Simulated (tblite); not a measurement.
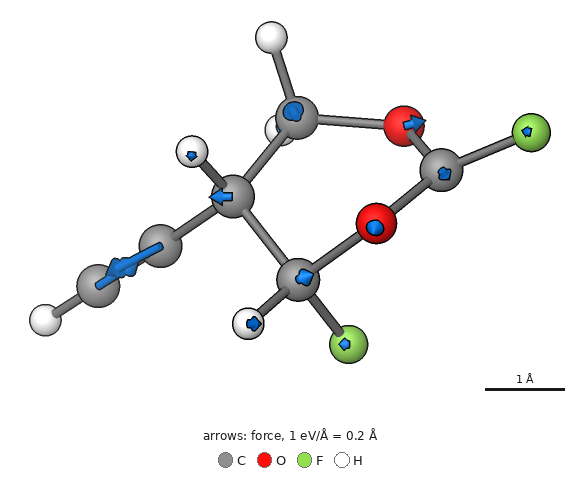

Starting geometry of C6H5F2O2 (multiplicity 2) with the computed forces as blue arrows. Style: ball-and-stick. Shown at a tilt.

The calculation used GFN2-xTB geometry optimisation, gas phase in tblite 0.8.0. 

Question: Is this structure relaxed? If not, where do the atoms go?

Answer: It isn't relaxed: the largest force vector, on a C atom, is 5.00 eV/Å. The final displacements have little in common with the starting forces (cosine between the two patterns 0.07). After 97 geometry steps the energy has fallen by 18.4 kcal/mol. The largest move after the best rigid fit is that of an F atom, 1.63 Å. By element the largest moves are F 1.63 Å, H 0.88 Å, O 0.59 Å, C 0.53 Å. Some distances before and after: C–O 1.377 → 1.441 Å, C–C 1.241 → 1.196 Å, C–H 1.141 → 1.096 Å, C–C 1.500 → 1.530 Å. Bond angles that change, for instance: F–C–O 117.4° → 110.1°, C–C–C 113.0° → 105.9°, C–C–O 104.3° → 111.2°.

Cost: the GFN2-xTB geometry optimisation behind this (15 atoms in its input) took 0.56 s on one thread of Arm Neoverse V2, with a peak memory of 0.18 GiB. The host was shared with other jobs, which can slow a run.
